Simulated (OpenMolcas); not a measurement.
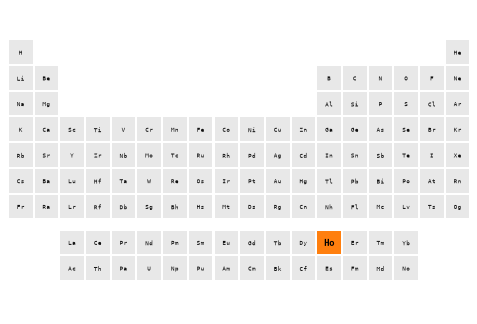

The place of holmium in the periodic table.

**Multiconfigurational calculation for Ho³⁺ complex (part 1 of 2)**

- system: Ho³⁺ with 6 ligands (O; octahedron, 2.28 Å), neutralised by 6 outer point charges of +1.5 e, whose field is part of the energies.
- method: state-averaged RASSCF, active space 10 electrons in the shells 4f 5d; RAS3 5d with at most 1 electron, basis ANO-RCC-VDZP on the metal and ANO-RCC-VDZP on the ligands, DKH2 scalar Hamiltonian, spin-orbit coupling by RASSI with atomic mean-field integrals (OpenMolcas)

**Summary**

- outcome: converged; the spin-orbit step lacks the states of multiplicity 3
- energy of the lowest spin-free term: −13058.67576 hartree
- energy of the lowest spin-orbit level: −13058.70578 hartree
- largest spread among components of a term: 0.0 cm⁻¹
- hardware: 1 thread of Intel Xeon (Sapphire Rapids), 64 GiB of memory available, shared host
- wall time: 2.7 min
- peak memory: 0.65 GiB

**Notes**

No state of multiplicity 3 and the ground level's parity enters the spin-orbit step, although the configuration has such states and spin-orbit coupling mixes them into the ground term. The low levels are therefore pure by construction, their spacings and magnetic moments lack that mixing, and those states are missing from the spectrum. Without dynamic correlation the gaps between configurations can be off by an electronvolt or more. To bear in mind: without dynamic correlation f to d energies can be off by 10,000 cm⁻¹ or more; bare point charges leave oxide and sulfide ligands too diffuse, field too small; distances are set from ionic radii, not optimised.

**Input file**
```
&GATEWAY
Coord
7

Ho 0.0 0.0 0.0
O 2.280000 0.000000 0.000000
O 0.000000 2.280000 0.000000
O -2.280000 0.000000 0.000000
O 0.000000 -2.280000 0.000000
O 0.000000 0.000000 2.280000
O 0.000000 0.000000 -2.280000
Basis=Ho.ANO-RCC-VDZP,O.ANO-RCC-VDZP
Group=XYZ
NoMove
AngMom=0.0 0.0 0.0
AMFI
RICD
XField
3 Angstrom 0
4.680000 0.000000 0.000000 1.500000
0.000000 4.680000 0.000000 1.500000
0.000000 0.000000 4.680000 1.500000
&SEWARD
&RASSCF
FileOrb=start.orb
Symmetry=1
Spin=5
nActEl=10 0 1
Inactive=30 27
Ras2=0 7
Ras3=5 0
CIRoot=35 35 1
SDav=35
CIMx=300
Iter=150 100
PrWF=0.3
OrbListing=Nothing
MaxOrb=0
LevShft=1.0
>>> COPY $Project.JobIph JOB001
&RASSCF
FileOrb=start.orb
Symmetry=2
Spin=7
nActEl=10 0 1
Inactive=30 27
Ras2=0 7
Ras3=5 0
CIRoot=105 105 1
SDav=105
CIMx=300
Iter=150 100
PrWF=0.3
OrbListing=Nothing
MaxOrb=0
LevShft=1.0
>>> COPY $Project.JobIph JOB002
&RASSCF
FileOrb=start.orb
Symmetry=2
Spin=5
nActEl=10 0 1
Inactive=30 27
Ras2=0 7
Ras3=5 0
CIRoot=87 87 1
SDav=1225
CIMx=300
Iter=150 100
PrWF=0.3
OrbListing=Nothing
MaxOrb=0
CIOnly
LevShft=1.0
>>> COPY $Project.JobIph JOB003
&RASSI
NrOfJobIphs=3 35 61 33
1 2 3 4 5 6 7 8 9 10 11 12 13 14 15 16 17 18 19 20 21 22 23 24 25 26 27
28 29 30 31 32 33 34 35
1 2 3 4 5 6 7 8 9 10 11 12 13 14 15 16 17 18 19 20 21 22 23 24 25 26 27
28 29 30 31 32 33 34 35 36 37 38 39 40 41 42 43 44 45 46 47 48 49 50 51
52 53 54 55 56 57 58 59 60 61
1 2 3 4 5 6 7 8 9 10 11 12 13 14 15 16 17 18 19 20 21 22 23 24 25 26 27
28 29 30 31 32 33
IphNames
JOB001
JOB002
JOB003
EJob
SpinOrbit
DIPRint=1.0
SOCoupling=1000.0
Subsets=2
Property=9
'ANGMOM' 1 'ANGMOM' 2 'ANGMOM' 3 'MLTPL  1' 1 'MLTPL  1' 2 'MLTPL  1' 3
'AMFI' 1 'AMFI' 2 'AMFI' 3
SOProperty=3
'ANGMOM' 1 'ANGMOM' 2 'ANGMOM' 3
```

The file start.orb holds starting orbitals from an earlier step. A driver script formed the levels outside the program, from RASSI's spin-orbit matrix and the active-space energies, averaged over the components of each term or state.

Command:
```bash
OMP_NUM_THREADS=1 MOLCAS_MEM=3686 MOLCAS_PROJECT=a pymolcas a.inp > a.log  # once for each step of the input, in one work folder
```

**Log (extracts)**
```
--- SEWARD ---
Basis set label: HO.ANO-RCC...7S6P4D2F1G.

      Electronic valence basis set:
      ------------------
      Associated Effective Charge  67.000000 au
      Associated Actual Charge     67.000000 au
      Nuclear Model: Point charge

      Shell  nPrim  nBasis  Cartesian Spherical Contaminant
         s      25       7        X
         p      22       6        X
         d      15       4                 X
         f      11       2                 X
         g       4       1                 X
                  Relativistic Douglas-Kroll-Hess integrals:
                    - DKH order of Hamiltonian: 2
                    - DKH order of Properties : 0
                  Atomic mean-field integrals
--- RASSCF ---
Wave function specifications:
      -----------------------------

      Number of closed shell electrons         114
      Number of electrons in active shells      10
      Max number of holes in RAS1 space          0
      Max nr of electrons in RAS3 space          1
      Number of inactive orbitals               57
      Number of active orbitals                 12
      Number of secondary orbitals              83
      Spin quantum number                      2.0
      State symmetry                             1
Orbital specifications:
      -----------------------

      Symmetry species                           1   2
                                                ag  au
      Frozen orbitals                            0   0
      Inactive orbitals                         30  27
      Active orbitals                            5   7
      RAS1 orbitals                              0   0
      RAS2 orbitals                              0   7
      RAS3 orbitals                              5   0
      Secondary orbitals                        43  40
      Deleted orbitals                           0   0
      Number of basis functions                 78  74
      Number of CSFs                            35
      Number of root(s) required                35
      Iter CI   SX   CI       RASSCF       Energy    max ROT     max BLB   max BLB  Level Ln srch  Step   QN
          iter iter root      energy       change     param      element    value   shift minimum  type update
 Nr of preliminary CI iterations:   1
 ###############################################################################
 ###############################################################################
 ###                                                                         ###
 ###                                                                         ###
 ###    WARNING: Problems in orbital optimization.                           ###
 ###                                                                         ###
 ###                                                                         ###
 ###############################################################################
 ###############################################################################
  Warning: In symmetry  1, orbital p=  31 has diagonal density matrix element D(p,p) close to zero. D(p,p)=  0.000000E+00
  Warning: In symmetry  1, orbital p=  32 has diagonal density matrix element D(p,p) close to zero. D(p,p)=  0.000000E+00
        ...
  Warning: In symmetry  1, orbital p=  33 has diagonal density matrix element D(p,p) close to zero. D(p,p)=  0.000000E+00
  Warning: In symmetry  1, orbital p=  34 has diagonal density matrix element D(p,p) close to zero. D(p,p)=  0.000000E+00
  Warning: In symmetry  1, orbital p=  35 has diagonal density matrix element D(p,p) close to zero. D(p,p)=  0.000000E+00
       19   1    5    0   -58.59441925   -4.97E-09  -4.29E-06   14  48 2  1.17E-05   1.00   1.27    QN   YES
      Convergence after 19 iterations
       20   1    5    0   -58.59441925   -8.04E-10  -4.29E-06   18  45 1  4.54E-06   1.00   1.27    QN   YES
      Natural orbitals and occupation numbers for root  1
      sym 1:   0.000000   0.000000   0.000000   0.000000   0.000000
      sym 2:   1.843629   1.000000   1.156371   1.156371   1.843629   1.843629   1.156371
      Natural orbitals and occupation numbers for root  2
      sym 1:   0.000000   0.000000   0.000000   0.000000   0.000000
      sym 2:   1.537858   1.415878   1.461311   1.003515   1.453484   1.581643   1.546310
      Natural orbitals and occupation numbers for root  3
      sym 1:   0.000000   0.000000   0.000000   0.000000   0.000000
      sym 2:   1.791440   1.207870   1.353989   1.670102   1.103166   1.545895   1.327539
::    RASSCF root number  1 Total energy: -13058.67576211
::    RASSCF root number  2 Total energy: -13058.67558894
::    RASSCF root number  3 Total energy: -13058.67558894
::    RASSCF root number  4 Total energy: -13058.67558894
::    RASSCF root number  5 Total energy: -13058.67548722
::    RASSCF root number  6 Total energy: -13058.67548722
::    RASSCF root number  7 Total energy: -13058.67457475
::    RASSCF root number  8 Total energy: -13058.67457474
::    RASSCF root number  9 Total energy: -13058.67457474
::    RASSCF root number 10 Total energy: -13058.67456713
::    RASSCF root number 11 Total energy: -13058.67456713
::    RASSCF root number 12 Total energy: -13058.67456713
::    RASSCF root number 13 Total energy: -13058.67444250
::    RASSCF root number 14 Total energy: -13058.59491153
::    RASSCF root number 15 Total energy: -13058.59491153
::    RASSCF root number 16 Total energy: -13058.59491153
::    RASSCF root number 17 Total energy: -13058.59445270
::    RASSCF root number 18 Total energy: -13058.59421907
::    RASSCF root number 19 Total energy: -13058.59421907
::    RASSCF root number 20 Total energy: -13058.59421907
::    RASSCF root number 21 Total energy: -13058.59363081
::    RASSCF root number 22 Total energy: -13058.54964784
::    RASSCF root number 23 Total energy: -13058.54964784
::    RASSCF root number 24 Total energy: -13058.54964784
::    RASSCF root number 25 Total energy: -13058.54832957
::    RASSCF root number 26 Total energy: -13058.54832957
::    RASSCF root number 27 Total energy: -13058.54761909
::    RASSCF root number 28 Total energy: -13058.54761909
::    RASSCF root number 29 Total energy: -13058.54761909
::    RASSCF root number 30 Total energy: -13058.54660700
--- RASSCF ---
Wave function specifications:
      -----------------------------

      Number of closed shell electrons         114
      Number of electrons in active shells      10
      Max number of holes in RAS1 space          0
      Max nr of electrons in RAS3 space          1
      Number of inactive orbitals               57
      Number of active orbitals                 12
      Number of secondary orbitals              83
      Spin quantum number                      3.0
      State symmetry                             2
Orbital specifications:
      -----------------------

      Symmetry species                           1   2
                                                ag  au
      Frozen orbitals                            0   0
      Inactive orbitals                         30  27
      Active orbitals                            5   7
      RAS1 orbitals                              0   0
      RAS2 orbitals                              0   7
      RAS3 orbitals                              5   0
      Secondary orbitals                        43  40
      Deleted orbitals                           0   0
      Number of basis functions                 78  74
      Number of CSFs                           105
      Number of root(s) required               105
      Iter CI   SX   CI       RASSCF       Energy    max ROT     max BLB   max BLB  Level Ln srch  Step   QN
          iter iter root      energy       change     param      element    value   shift minimum  type update
 Nr of preliminary CI iterations:   1
      Total energies have been shifted. Add               -13000.00 au
        1   1   11    0   -58.21568816    0.00E+00  -5.25E-02   33  40 2  3.23E-01*  1.46   0.00    SX    NO
        2   1   12    0   -58.34980392   -1.34E-01*  4.32E-02   15  46 1  1.24E-01*  1.12   0.00    SX    NO
        3   1   11    0   -58.37005777   -2.03E-02*  2.54E-02   33  40 2  5.82E-02*  1.18   0.00    SX    NO
        4   1   11    0   -58.37608049   -6.02E-03*  2.08E-02   31  38 2 -2.77E-02*  1.10   0.00    SX    NO
        5   1   10    0   -58.37817332   -2.09E-03*  1.51E-02   33  40 2  1.54E-02*  1.14   0.85    QN   YES
        6   1   10    0   -58.37911170   -9.38E-04*  2.01E-02   31  38 2  6.20E-03*  1.13   2.48    LS   YES
        7   1   10    0   -58.37962420   -5.12E-04*  1.27E-02   33  40 2 -6.15E-03*  1.11   1.11    QN   YES
        8   1    9    0   -58.37982023   -1.96E-04*  5.89E-03   33  40 2 -1.83E-03*  1.12   1.48    LS   YES
        9   1    9    0   -58.37984315   -2.29E-05* -2.51E-03   31  53 1 -8.72E-04*  1.12   1.03    QN   YES
       10   1    8    0   -58.37986150   -1.84E-05* -2.63E-03   22  45 1  7.30E-04*  1.12   2.06    LS   YES
       11   1    8    0   -58.37986820   -6.70E-06* -4.38E-04   22  45 1  6.09E-04*  1.12   1.02    QN   YES
       12   1    8    0   -58.37987000   -1.80E-06* -6.05E-04   22  45 1  4.87E-04*  1.12   2.39    LS   YES
       13   1    8    0   -58.37987092   -9.19E-07* -3.17E-04   33  40 2 -4.62E-04*  1.12   1.00    QN   YES
       14   1    7    0   -58.37987170   -7.80E-07* -3.22E-04   22  45 1  2.24E-04*  1.12   2.01    LS   YES
       15   1    7    0   -58.37987199   -2.88E-07* -1.23E-04   13  50 1 -1.69E-04*  1.12   1.02    QN   YES
       16   1    7    0   -58.37987217   -1.79E-07* -1.69E-04   22  45 1  7.77E-05   1.12   2.37    LS   YES
       17   1    6    0   -58.37987226   -9.06E-08*  1.07E-04   13  50 1  8.65E-05   1.12   1.01    QN   YES
       18   1    6    0   -58.37987229   -3.40E-08*  1.35E-04   13  50 1  3.56E-05   1.12   2.26    LS   YES
       19   1    5    0   -58.37987231   -1.49E-08* -1.69E-05   14  48 1 -2.84E-05   1.12   0.98    QN   YES
       20   1    5    0   -58.37987231   -2.46E-09  -7.72E-06   14  48 1 -1.04E-05   1.12   1.52    QN   YES
      Convergence after 20 iterations
       21   1    5    0   -58.37987231   -5.82E-10  -7.72E-06   22  45 1 -6.20E-06   1.12   1.52    QN   YES
      Natural orbitals and occupation numbers for root  1
      sym 1:   0.341120   0.322942   0.009099   0.322939   0.003900
      sym 2:   1.144860   1.323027   1.032865   1.637002   1.032865   1.506354   1.323026
      Natural orbitals and occupation numbers for root  2
      sym 1:   0.322946   0.342202   0.003900   0.321858   0.009095
      sym 2:   1.144884   1.032852   1.323236   1.032997   1.636841   1.322871   1.506320
      Natural orbitals and occupation numbers for root  3
      sym 1:   0.322947   0.321855   0.009095   0.342204   0.003900
      sym 2:   1.144884   1.506320   1.636841   1.032997   1.323237   1.322869   1.032852
::    RASSCF root number  1 Total energy: -13058.46350751
::    RASSCF root number  2 Total energy: -13058.46350751
::    RASSCF root number  3 Total energy: -13058.46350751
::    RASSCF root number  4 Total energy: -13058.46227566
::    RASSCF root number  5 Total energy: -13058.46227566
::    RASSCF root number  6 Total energy: -13058.45846930
::    RASSCF root number  7 Total energy: -13058.45846930
::    RASSCF root number  8 Total energy: -13058.45846930
::    RASSCF root number  9 Total energy: -13058.45148084
::    RASSCF root number 10 Total energy: -13058.45148084
::    RASSCF root number 11 Total energy: -13058.45148084
::    RASSCF root number 12 Total energy: -13058.45139028
::    RASSCF root number 13 Total energy: -13058.45139028
::    RASSCF root number 14 Total energy: -13058.45014216
::    RASSCF root number 15 Total energy: -13058.45014215
::    RASSCF root number 16 Total energy: -13058.45014215
::    RASSCF root number 17 Total energy: -13058.44896463
::    RASSCF root number 18 Total energy: -13058.44362997
::    RASSCF root number 19 Total energy: -13058.43624057
::    RASSCF root number 20 Total energy: -13058.43624057
::    RASSCF root number 21 Total energy: -13058.43624057
::    RASSCF root number 22 Total energy: -13058.43372830
::    RASSCF root number 23 Total energy: -13058.43372830
::    RASSCF root number 24 Total energy: -13058.43343906
::    RASSCF root number 25 Total energy: -13058.43343906
::    RASSCF root number 26 Total energy: -13058.43343906
::    RASSCF root number 27 Total energy: -13058.43046941
::    RASSCF root number 28 Total energy: -13058.43023204
::    RASSCF root number 29 Total energy: -13058.43023204
::    RASSCF root number 30 Total energy: -13058.43023204
--- RASSCF ---
Wave function specifications:
      -----------------------------

      Number of closed shell electrons         114
      Number of electrons in active shells      10
      Max number of holes in RAS1 space          0
      Max nr of electrons in RAS3 space          1
      Number of inactive orbitals               57
      Number of active orbitals                 12
      Number of secondary orbitals              83
      Spin quantum number                      2.0
      State symmetry                             2
Orbital specifications:
      -----------------------

      Symmetry species                           1   2
                                                ag  au
      Frozen orbitals                            0   0
      Inactive orbitals                         30  27
      Active orbitals                            5   7
      RAS1 orbitals                              0   0
      RAS2 orbitals                              0   7
      RAS3 orbitals                              5   0
      Secondary orbitals                        43  40
      Deleted orbitals                           0   0
      Number of basis functions                 78  74
      Number of CSFs                          1225
      Number of root(s) required                87
      Iter CI   SX   CI       RASSCF       Energy    max ROT     max BLB   max BLB  Level Ln srch  Step   QN
          iter iter root      energy       change     param      element    value   shift minimum  type update
 Nr of preliminary CI iterations:   1
        1   1    0    0-13058.36950178    0.00E+00   0.00E+00   32  47 1 -6.34E-03*  0.00   0.00    SX    NO
      Natural orbitals and occupation numbers for root  1
      sym 1:   0.390327   0.273784   0.005089   0.325247   0.005554
      sym 2:   1.077890   1.485423   1.345683   1.400214   1.295271   1.247016   1.148503
      Natural orbitals and occupation numbers for root  2
      sym 1:   0.269245   0.385788   0.005554   0.334325   0.005089
      sym 2:   1.354013   1.485423   1.161520   1.071891   1.239667   1.290596   1.396890
      Natural orbitals and occupation numbers for root  3
      sym 1:   0.468029   0.468011   0.004556   0.053418   0.005985
      sym 2:   1.468246   1.469255   1.009969   1.495049   1.495097   1.031194   1.031189
::    RASSCF root number  1 Total energy: -13058.41343921
::    RASSCF root number  2 Total energy: -13058.41343921
::    RASSCF root number  3 Total energy: -13058.41321841
::    RASSCF root number  4 Total energy: -13058.41321841
::    RASSCF root number  5 Total energy: -13058.41321841
::    RASSCF root number  6 Total energy: -13058.41279367
::    RASSCF root number  7 Total energy: -13058.40757395
::    RASSCF root number  8 Total energy: -13058.40757395
::    RASSCF root number  9 Total energy: -13058.40757395
::    RASSCF root number 10 Total energy: -13058.40691780
::    RASSCF root number 11 Total energy: -13058.40691780
::    RASSCF root number 12 Total energy: -13058.40691780
::    RASSCF root number 13 Total energy: -13058.40628635
::    RASSCF root number 14 Total energy: -13058.40479056
::    RASSCF root number 15 Total energy: -13058.40479056
::    RASSCF root number 16 Total energy: -13058.40479056
::    RASSCF root number 17 Total energy: -13058.40456694
::    RASSCF root number 18 Total energy: -13058.40456694
::    RASSCF root number 19 Total energy: -13058.40326998
::    RASSCF root number 20 Total energy: -13058.40326998
::    RASSCF root number 21 Total energy: -13058.40326998
::    RASSCF root number 22 Total energy: -13058.40263243
::    RASSCF root number 23 Total energy: -13058.40263243
::    RASSCF root number 24 Total energy: -13058.40263243
::    RASSCF root number 25 Total energy: -13058.40244170
::    RASSCF root number 26 Total energy: -13058.40244170
::    RASSCF root number 27 Total energy: -13058.39199191
::    RASSCF root number 28 Total energy: -13058.39199191
::    RASSCF root number 29 Total energy: -13058.39199191
::    RASSCF root number 30 Total energy: -13058.39144819
```

(Continued in part 2.)
